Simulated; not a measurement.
# STM images of Ag(322)

Constant-current images of Ag(322), simulated with PBE-D3(BJ), 20 × 6 k-points in the plane, at a sample bias of −0.4 V and +1.2 V. Heights count from the topmost atom.

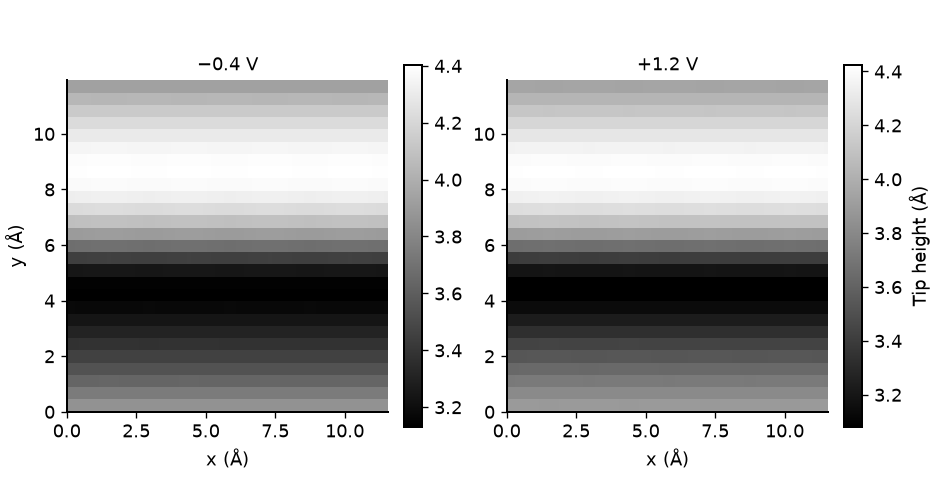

At −0.4 V, where electrons tunnel out of filled states of the sample, the tip stands highest along rows of Ag atoms, the edges of this face's steps, and its height varies by 1.27 Å. At +1.2 V, where electrons tunnel into empty states of the sample, the tip stands highest along rows of Ag atoms, the edges of this face's steps, and its height varies by 1.34 Å. Both polarities show the maximum at the same kind of site. The images rest on the density of states at the tip's centre (Tersoff–Hamann), without a real tip's shape or forces.

Measured cost: 7.5 min on 4 threads of Intel Xeon Platinum 8375C at 2.90GHz (Ice Lake), shared host (SCF and DOS, PBE-D3(BJ), Ag, 19 atoms, k-mesh 20×6×1, cutoff 420 eV).
